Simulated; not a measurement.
**CH$_{8}$AlNO: molecular dynamics (part 1 of 3)**

CH$_{8}$AlNO, computed with RKS BLYP/def2-SVP.

It belongs to a series of runs on one base structure; here: dynamics from the highest image of the converged band. Figures and captions count atoms from 1; the log counts them from 0 in places.

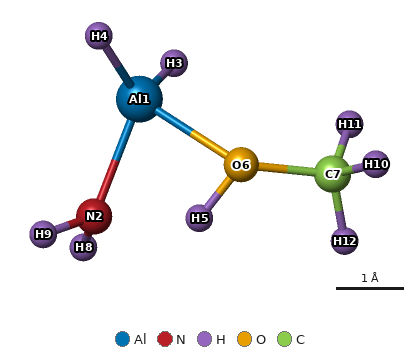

Fig. 1: The input geometry (ball-and-stick view, seen on its broad side; atoms are numbered from 1 in the order of the input). Sticks mark near contacts. Bond lengths as drawn: Al–H 1.60 Å, Al–N 1.90 Å, Al–O 2.00 Å, C–H 1.11 Å, C–O 1.44 Å, H–N 1.03 Å and H–O 1.05 Å.

**Input**
```yaml
crystal:
  periodic: [false, false, false]
  atoms:
    - { symbol: Al, position_ang: [-1.400805, -0.239784, 0.17952] }
    - { symbol: "N", position_ang: [-0.301843, -1.483974, 1.104914] }
    - { symbol: H, position_ang: [-1.711276, -0.622102, -1.34553] }
    - { symbol: H, position_ang: [-2.417845, 0.589641, 1.086899] }
    - { symbol: H, position_ang: [0.651421, -0.155297, 0.616667] }
    - { symbol: O, position_ang: [0.345639, 0.730698, 0.14516] }
    - { symbol: C, position_ang: [1.175303, 1.209747, -0.932496] }
    - { symbol: H, position_ang: [-0.092154, -2.396004, 0.678825] }
    - { symbol: H, position_ang: [-0.431343, -1.646336, 2.111876] }
    - { symbol: H, position_ang: [1.498832, 2.248047, -0.717612] }
    - { symbol: H, position_ang: [0.60994, 1.195371, -1.886005] }
    - { symbol: H, position_ang: [2.074132, 0.570094, -1.042116] }
basis:
  gaussian: { orbitals: def2-SVP }
hamiltonian:
  xc: blyp
md:
  timestep: 0.5
  n_steps: 200
  ensemble: nve
  temperature: 100.0
  initial_velocities: maxwell_boltzmann
  seed: 9810
```

Launch command:
```bash
dft run input.yaml --threads 2 --pin off --max-ram 3072MiB --backend cpu --events-out ev --progress --plain --runs-dir out
```

**Output**
```
Engine: dft, x86_64-unknown-linux-gnu
Functional definition: BLYP
  parameter beta = 0.0042
  parameter a = 0.04918
  parameter b = 0.132
  parameter c = 0.2533
  parameter d = 0.349
  exchange = b88_x(beta = beta)
  correlation = lyp_c(a = a, b = b, c = c, d = d)
1130 factors; their error is unknown
mean field evaluation 1: about -11281.6763 eV, gradient 7.9e1 eV
mean field evaluation 2: about -11239.7106 eV, gradient 1.4e2 eV
mean field evaluation 4: about -11294.4634 eV, gradient 1.2e1 eV
mean field evaluation 8: about -11294.7972 eV, gradient 1.6e-1 eV
mean field evaluation 16: about -11294.7455 eV, gradient 4.2e-4 eV
mean field -11294.74550876 eV, -415.0742415934 hartree, gradient 7.2e-5 eV, S^2 0.000000; 0 other end points of the search recorded, 0 dependent functions left out
the calculation of the forces begins
reference -11294.74587610 eV, -415.0742550930 hartree; 21, 21 occupied and 79, 79 virtual orbitals, 1130 factors
md step     0: t =     0.00 fs  T =   100.0 K  F+E_penalty+E_count = -11294.74550876 eV  E_kin = 0.129260 eV  conserved = -11294.61624876 eV  (27 SCF iters)
these checks for a lower state are left out or cut short: starts, cluster_reference, orbital_swaps, neighbouring_geometries, increment
1130 factors; their error is unknown
mean field -11294.74409724 eV, -415.0741897209 hartree, gradient 2.7e-5 eV, S^2 0.000000; 0 other end points of the search recorded, 0 dependent functions left out
the calculation of the forces begins
reference -11294.74446477 eV, -415.0742032275 hartree; 21, 21 occupied and 79, 79 virtual orbitals, 1130 factors
md step     1: t =     0.50 fs  T =    98.9 K  F+E_penalty+E_count = -11294.74409724 eV  E_kin = 0.127870 eV  conserved = -11294.61622675 eV  (30 SCF iters)
[... from here on the SCF iterations and repeated set-up lines of each step are left out, up to the last step ...]
md step     2: t =     1.00 fs  T =    95.7 K  F+E_penalty+E_count = -11294.73982752 eV  E_kin = 0.123656 eV  conserved = -11294.61617178 eV  (30 SCF iters)
md step     3: t =     1.50 fs  T =    90.9 K  F+E_penalty+E_count = -11294.73355046 eV  E_kin = 0.117450 eV  conserved = -11294.61610082 eV  (30 SCF iters)
md step     4: t =     2.00 fs  T =    85.4 K  F+E_penalty+E_count = -11294.72637241 eV  E_kin = 0.110338 eV  conserved = -11294.61603416 eV  (30 SCF iters)
md step     5: t =     2.50 fs  T =    80.0 K  F+E_penalty+E_count = -11294.71933787 eV  E_kin = 0.103349 eV  conserved = -11294.61598875 eV  (30 SCF iters)
md step     6: t =     3.00 fs  T =    75.2 K  F+E_penalty+E_count = -11294.71316346 eV  E_kin = 0.097190 eV  conserved = -11294.61597301 eV  (30 SCF iters)
md step     7: t =     3.50 fs  T =    71.3 K  F+E_penalty+E_count = -11294.70810570 eV  E_kin = 0.092121 eV  conserved = -11294.61598446 eV  (30 SCF iters)
md step     8: t =     4.00 fs  T =    68.1 K  F+E_penalty+E_count = -11294.70399814 eV  E_kin = 0.087987 eV  conserved = -11294.61601124 eV  (30 SCF iters)
md step     9: t =     4.50 fs  T =    65.3 K  F+E_penalty+E_count = -11294.70043395 eV  E_kin = 0.084397 eV  conserved = -11294.61603712 eV  (30 SCF iters)
md step    10: t =     5.00 fs  T =    62.6 K  F+E_penalty+E_count = -11294.69701825 eV  E_kin = 0.080970 eV  conserved = -11294.61604776 eV  (30 SCF iters)
md step    11: t =     5.50 fs  T =    60.0 K  F+E_penalty+E_count = -11294.69359103 eV  E_kin = 0.077555 eV  conserved = -11294.61603635 eV  (30 SCF iters)
md step    12: t =     6.00 fs  T =    57.5 K  F+E_penalty+E_count = -11294.69033179 eV  E_kin = 0.074325 eV  conserved = -11294.61600664 eV  (30 SCF iters)
md step    13: t =     6.50 fs  T =    55.5 K  F+E_penalty+E_count = -11294.68770139 eV  E_kin = 0.071730 eV  conserved = -11294.61597140 eV  (30 SCF iters)
md step    14: t =     7.00 fs  T =    54.4 K  F+E_penalty+E_count = -11294.68624394 eV  E_kin = 0.070297 eV  conserved = -11294.61594716 eV  (30 SCF iters)
md step    15: t =     7.50 fs  T =    54.5 K  F+E_penalty+E_count = -11294.68633297 eV  E_kin = 0.070386 eV  conserved = -11294.61594649 eV  (30 SCF iters)
md step    16: t =     8.00 fs  T =    55.7 K  F+E_penalty+E_count = -11294.68797657 eV  E_kin = 0.072004 eV  conserved = -11294.61597260 eV  (30 SCF iters)
md step    17: t =     8.50 fs  T =    57.8 K  F+E_penalty+E_count = -11294.69076755 eV  E_kin = 0.074749 eV  conserved = -11294.61601810 eV  (30 SCF iters)
md step    18: t =     9.00 fs  T =    60.3 K  F+E_penalty+E_count = -11294.69399654 eV  E_kin = 0.077928 eV  conserved = -11294.61606890 eV  (29 SCF iters)
md step    19: t =     9.50 fs  T =    62.5 K  F+E_penalty+E_count = -11294.69687058 eV  E_kin = 0.080761 eV  conserved = -11294.61611005 eV  (30 SCF iters)
md step    20: t =    10.00 fs  T =    63.9 K  F+E_penalty+E_count = -11294.69874488 eV  E_kin = 0.082614 eV  conserved = -11294.61613128 eV  (30 SCF iters)
md step    21: t =    10.50 fs  T =    64.3 K  F+E_penalty+E_count = -11294.69928504 eV  E_kin = 0.083156 eV  conserved = -11294.61612944 eV  (30 SCF iters)
md step    22: t =    11.00 fs  T =    63.8 K  F+E_penalty+E_count = -11294.69851997 eV  E_kin = 0.082412 eV  conserved = -11294.61610789 eV  (30 SCF iters)
md step    23: t =    11.50 fs  T =    62.4 K  F+E_penalty+E_count = -11294.69678896 eV  E_kin = 0.080714 eV  conserved = -11294.61607486 eV  (31 SCF iters)
md step    24: t =    12.00 fs  T =    60.8 K  F+E_penalty+E_count = -11294.69461100 eV  E_kin = 0.078570 eV  conserved = -11294.61604099 eV  (31 SCF iters)
md step    25: t =    12.50 fs  T =    59.2 K  F+E_penalty+E_count = -11294.69251693 eV  E_kin = 0.076501 eV  conserved = -11294.61601638 eV  (31 SCF iters)
md step    26: t =    13.00 fs  T =    57.9 K  F+E_penalty+E_count = -11294.69088960 eV  E_kin = 0.074881 eV  conserved = -11294.61600813 eV  (31 SCF iters)
md step    27: t =    13.50 fs  T =    57.1 K  F+E_penalty+E_count = -11294.68985615 eV  E_kin = 0.073839 eV  conserved = -11294.61601742 eV  (31 SCF iters)
md step    28: t =    14.00 fs  T =    56.7 K  F+E_penalty+E_count = -11294.68927114 eV  E_kin = 0.073232 eV  conserved = -11294.61603924 eV  (30 SCF iters)
md step    29: t =    14.50 fs  T =    56.3 K  F+E_penalty+E_count = -11294.68880001 eV  E_kin = 0.072737 eV  conserved = -11294.61606323 eV  (30 SCF iters)
md step    30: t =    15.00 fs  T =    55.7 K  F+E_penalty+E_count = -11294.68807745 eV  E_kin = 0.071999 eV  conserved = -11294.61607871 eV  (30 SCF iters)
md step    31: t =    15.50 fs  T =    54.8 K  F+E_penalty+E_count = -11294.68687068 eV  E_kin = 0.070791 eV  conserved = -11294.61607959 eV  (30 SCF iters)
md step    32: t =    16.00 fs  T =    53.5 K  F+E_penalty+E_count = -11294.68517057 eV  E_kin = 0.069103 eV  conserved = -11294.61606754 eV  (30 SCF iters)
md step    33: t =    16.50 fs  T =    51.9 K  F+E_penalty+E_count = -11294.68316418 eV  E_kin = 0.067113 eV  conserved = -11294.61605088 eV  (30 SCF iters)
md step    34: t =    17.00 fs  T =    50.3 K  F+E_penalty+E_count = -11294.68110774 eV  E_kin = 0.065068 eV  conserved = -11294.61603936 eV  (30 SCF iters)
md step    35: t =    17.50 fs  T =    48.8 K  F+E_penalty+E_count = -11294.67917830 eV  E_kin = 0.063140 eV  conserved = -11294.61603825 eV  (30 SCF iters)
md step    36: t =    18.00 fs  T =    47.5 K  F+E_penalty+E_count = -11294.67739356 eV  E_kin = 0.061348 eV  conserved = -11294.61604542 eV  (30 SCF iters)
md step    37: t =    18.50 fs  T =    46.1 K  F+E_penalty+E_count = -11294.67564281 eV  E_kin = 0.059589 eV  conserved = -11294.61605349 eV  (30 SCF iters)
md step    38: t =    19.00 fs  T =    44.7 K  F+E_penalty+E_count = -11294.67379917 eV  E_kin = 0.057744 eV  conserved = -11294.61605481 eV  (28 SCF iters)
md step    39: t =    19.50 fs  T =    43.2 K  F+E_penalty+E_count = -11294.67183805 eV  E_kin = 0.055792 eV  conserved = -11294.61604580 eV  (32 SCF iters)
md step    40: t =    20.00 fs  T =    41.7 K  F+E_penalty+E_count = -11294.66989342 eV  E_kin = 0.053865 eV  conserved = -11294.61602851 eV  (31 SCF iters)
md step    41: t =    20.50 fs  T =    40.4 K  F+E_penalty+E_count = -11294.66822901 eV  E_kin = 0.052220 eV  conserved = -11294.61600872 eV  (32 SCF iters)
md step    42: t =    21.00 fs  T =    39.6 K  F+E_penalty+E_count = -11294.66715083 eV  E_kin = 0.051158 eV  conserved = -11294.61599263 eV  (32 SCF iters)
md step    43: t =    21.50 fs  T =    39.4 K  F+E_penalty+E_count = -11294.66691095 eV  E_kin = 0.050927 eV  conserved = -11294.61598417 eV  (23 SCF iters)
md step    44: t =    22.00 fs  T =    40.0 K  F+E_penalty+E_count = -11294.66764430 eV  E_kin = 0.051660 eV  conserved = -11294.61598393 eV  (31 SCF iters)
md step    45: t =    22.50 fs  T =    41.3 K  F+E_penalty+E_count = -11294.66935541 eV  E_kin = 0.053365 eV  conserved = -11294.61599019 eV  (31 SCF iters)
md step    46: t =    23.00 fs  T =    43.3 K  F+E_penalty+E_count = -11294.67194453 eV  E_kin = 0.055944 eV  conserved = -11294.61600012 eV  (31 SCF iters)
md step    47: t =    23.50 fs  T =    45.8 K  F+E_penalty+E_count = -11294.67525102 eV  E_kin = 0.059240 eV  conserved = -11294.61601126 eV  (31 SCF iters)
md step    48: t =    24.00 fs  T =    48.8 K  F+E_penalty+E_count = -11294.67909273 eV  E_kin = 0.063070 eV  conserved = -11294.61602232 eV  (31 SCF iters)
md step    49: t =    24.50 fs  T =    52.0 K  F+E_penalty+E_count = -11294.68328912 eV  E_kin = 0.067256 eV  conserved = -11294.61603308 eV  (31 SCF iters)
md step    50: t =    25.00 fs  T =    55.4 K  F+E_penalty+E_count = -11294.68766648 eV  E_kin = 0.071622 eV  conserved = -11294.61604434 eV  (31 SCF iters)
md step    51: t =    25.50 fs  T =    58.8 K  F+E_penalty+E_count = -11294.69204559 eV  E_kin = 0.075988 eV  conserved = -11294.61605771 eV  (30 SCF iters)
md step    52: t =    26.00 fs  T =    62.0 K  F+E_penalty+E_count = -11294.69621559 eV  E_kin = 0.080141 eV  conserved = -11294.61607496 eV  (30 SCF iters)
md step    53: t =    26.50 fs  T =    64.8 K  F+E_penalty+E_count = -11294.69990694 eV  E_kin = 0.083811 eV  conserved = -11294.61609630 eV  (30 SCF iters)
md step    54: t =    27.00 fs  T =    67.1 K  F+E_penalty+E_count = -11294.70278882 eV  E_kin = 0.086670 eV  conserved = -11294.61611866 eV  (30 SCF iters)
md step    55: t =    27.50 fs  T =    68.4 K  F+E_penalty+E_count = -11294.70451784 eV  E_kin = 0.088382 eV  conserved = -11294.61613552 eV  (30 SCF iters)
md step    56: t =    28.00 fs  T =    68.6 K  F+E_penalty+E_count = -11294.70483993 eV  E_kin = 0.088701 eV  conserved = -11294.61613914 eV  (30 SCF iters)
md step    57: t =    28.50 fs  T =    67.8 K  F+E_penalty+E_count = -11294.70370993 eV  E_kin = 0.087586 eV  conserved = -11294.61612422 eV  (29 SCF iters)
md step    58: t =    29.00 fs  T =    66.0 K  F+E_penalty+E_count = -11294.70136826 eV  E_kin = 0.085276 eV  conserved = -11294.61609200 eV  (30 SCF iters)
md step    59: t =    29.50 fs  T =    63.6 K  F+E_penalty+E_count = -11294.69832232 eV  E_kin = 0.082272 eV  conserved = -11294.61605027 eV  (30 SCF iters)
md step    60: t =    30.00 fs  T =    61.3 K  F+E_penalty+E_count = -11294.69522644 eV  E_kin = 0.079216 eV  conserved = -11294.61601075 eV  (30 SCF iters)
md step    61: t =    30.50 fs  T =    59.3 K  F+E_penalty+E_count = -11294.69270025 eV  E_kin = 0.076716 eV  conserved = -11294.61598470 eV  (30 SCF iters)
md step    62: t =    31.00 fs  T =    58.2 K  F+E_penalty+E_count = -11294.69115264 eV  E_kin = 0.075173 eV  conserved = -11294.61597918 eV  (30 SCF iters)
md step    63: t =    31.50 fs  T =    57.8 K  F+E_penalty+E_count = -11294.69067282 eV  E_kin = 0.074678 eV  conserved = -11294.61599450 eV  (30 SCF iters)
md step    64: t =    32.00 fs  T =    58.0 K  F+E_penalty+E_count = -11294.69102448 eV  E_kin = 0.075000 eV  conserved = -11294.61602453 eV  (30 SCF iters)
md step    65: t =    32.50 fs  T =    58.6 K  F+E_penalty+E_count = -11294.69174276 eV  E_kin = 0.075684 eV  conserved = -11294.61605855 eV  (30 SCF iters)
md step    66: t =    33.00 fs  T =    59.0 K  F+E_penalty+E_count = -11294.69230402 eV  E_kin = 0.076220 eV  conserved = -11294.61608417 eV  (30 SCF iters)
md step    67: t =    33.50 fs  T =    59.0 K  F+E_penalty+E_count = -11294.69231796 eV  E_kin = 0.076226 eV  conserved = -11294.61609167 eV  (30 SCF iters)
md step    68: t =    34.00 fs  T =    58.5 K  F+E_penalty+E_count = -11294.69167922 eV  E_kin = 0.075602 eV  conserved = -11294.61607738 eV  (30 SCF iters)
md step    69: t =    34.50 fs  T =    57.7 K  F+E_penalty+E_count = -11294.69062183 eV  E_kin = 0.074576 eV  conserved = -11294.61604593 eV  (30 SCF iters)
md step    70: t =    35.00 fs  T =    57.0 K  F+E_penalty+E_count = -11294.68964241 eV  E_kin = 0.073633 eV  conserved = -11294.61600982 eV  (30 SCF iters)
md step    71: t =    35.50 fs  T =    56.7 K  F+E_penalty+E_count = -11294.68930329 eV  E_kin = 0.073318 eV  conserved = -11294.61598501 eV  (30 SCF iters)
md step    72: t =    36.00 fs  T =    57.2 K  F+E_penalty+E_count = -11294.68998392 eV  E_kin = 0.074000 eV  conserved = -11294.61598439 eV  (30 SCF iters)
md step    73: t =    36.50 fs  T =    58.5 K  F+E_penalty+E_count = -11294.69168616 eV  E_kin = 0.075676 eV  conserved = -11294.61601061 eV  (30 SCF iters)
md step    74: t =    37.00 fs  T =    60.3 K  F+E_penalty+E_count = -11294.69399460 eV  E_kin = 0.077940 eV  conserved = -11294.61605420 eV  (30 SCF iters)
md step    75: t =    37.50 fs  T =    62.0 K  F+E_penalty+E_count = -11294.69622434 eV  E_kin = 0.080127 eV  conserved = -11294.61609738 eV  (30 SCF iters)
md step    76: t =    38.00 fs  T =    63.1 K  F+E_penalty+E_count = -11294.69769784 eV  E_kin = 0.081576 eV  conserved = -11294.61612190 eV  (30 SCF iters)
md step    77: t =    38.50 fs  T =    63.4 K  F+E_penalty+E_count = -11294.69802709 eV  E_kin = 0.081910 eV  conserved = -11294.61611753 eV  (29 SCF iters)
md step    78: t =    39.00 fs  T =    62.8 K  F+E_penalty+E_count = -11294.69727531 eV  E_kin = 0.081190 eV  conserved = -11294.61608570 eV  (30 SCF iters)
md step    79: t =    39.50 fs  T =    61.8 K  F+E_penalty+E_count = -11294.69593666 eV  E_kin = 0.079898 eV  conserved = -11294.61603826 eV  (30 SCF iters)
md step    80: t =    40.00 fs  T =    60.9 K  F+E_penalty+E_count = -11294.69475401 eV  E_kin = 0.078762 eV  conserved = -11294.61599202 eV  (30 SCF iters)
md step    81: t =    40.50 fs  T =    60.7 K  F+E_penalty+E_count = -11294.69445655 eV  E_kin = 0.078494 eV  conserved = -11294.61596245 eV  (30 SCF iters)
md step    82: t =    41.00 fs  T =    61.5 K  F+E_penalty+E_count = -11294.69551458 eV  E_kin = 0.079556 eV  conserved = -11294.61595900 eV  (30 SCF iters)
md step    83: t =    41.50 fs  T =    63.4 K  F+E_penalty+E_count = -11294.69798727 eV  E_kin = 0.082004 eV  conserved = -11294.61598299 eV  (30 SCF iters)
md step    84: t =    42.00 fs  T =    66.1 K  F+E_penalty+E_count = -11294.70149927 eV  E_kin = 0.085471 eV  conserved = -11294.61602786 eV  (30 SCF iters)
md step    85: t =    42.50 fs  T =    69.1 K  F+E_penalty+E_count = -11294.70534351 eV  E_kin = 0.089262 eV  conserved = -11294.61608124 eV  (30 SCF iters)
md step    86: t =    43.00 fs  T =    71.6 K  F+E_penalty+E_count = -11294.70867644 eV  E_kin = 0.092548 eV  conserved = -11294.61612836 eV  (30 SCF iters)
md step    87: t =    43.50 fs  T =    73.2 K  F+E_penalty+E_count = -11294.71075141 eV  E_kin = 0.094595 eV  conserved = -11294.61615619 eV  (30 SCF iters)
md step    88: t =    44.00 fs  T =    73.5 K  F+E_penalty+E_count = -11294.71112328 eV  E_kin = 0.094966 eV  conserved = -11294.61615762 eV  (30 SCF iters)
md step    89: t =    44.50 fs  T =    72.4 K  F+E_penalty+E_count = -11294.70975910 eV  E_kin = 0.093625 eV  conserved = -11294.61613421 eV  (30 SCF iters)
md step    90: t =    45.00 fs  T =    70.3 K  F+E_penalty+E_count = -11294.70701269 eV  E_kin = 0.090917 eV  conserved = -11294.61609602 eV  (30 SCF iters)
```

Run time: the BLYP/def2-SVP dynamics run behind this (12 atoms in its input) needed 4.7 min of wall time on 2 threads of Intel Xeon Platinum 8488C (Sapphire Rapids), with a peak memory of 0.15 GiB. The host was shared with other jobs. The program was a development build.
